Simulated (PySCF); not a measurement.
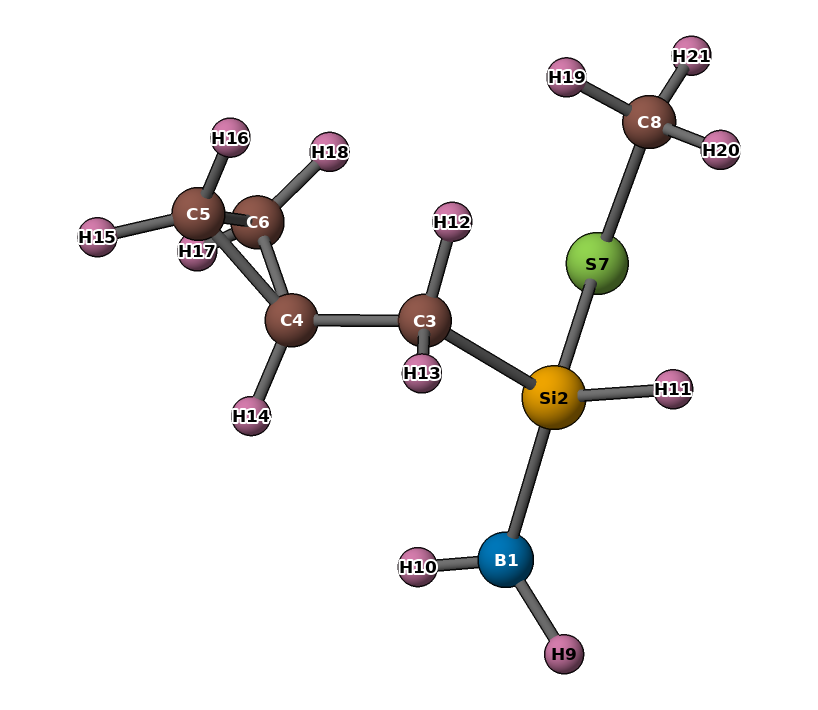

The questions are on ESP-fitted charges. The geometry was computed by an optimisation with GFN2-xTB. No frequency run is at hand to confirm it as a minimum. Level of theory: PBE0/pcSseg-1, gas phase (PySCF 2.14.0).

Which atom carries the highest charge (most positive or least negative)?

B1 (0.40 e).

And the lowest?

C3 (−0.44 e).

Give the ESP-fitted charges atom by atom.

```csv
atom,value (e)
B1,0.40
Si2,0.20
C3,−0.44
C4,−0.04
C5,−0.39
C6,−0.27
S7,−0.29
C8,−0.40
H9,−0.14
H10,−0.13
H11,−0.08
H12,0.19
H13,0.15
H14,0.15
H15,0.16
H16,0.16
H17,0.13
H18,0.15
H19,0.16
H20,0.15
H21,0.20
```

The geometry is semi-empirical. Around B, Si such bond lengths and angles can be off by a tenth of an ångström or more and by several degrees, and values that hang on the shape move with them.

The PBE0/pcSseg-1 NMR shielding run behind this (21 atoms in its input) took 91 s of wall time on one thread of Arm Neoverse N1, with a peak memory of 0.96 GiB. The host was shared, so the time is rough.
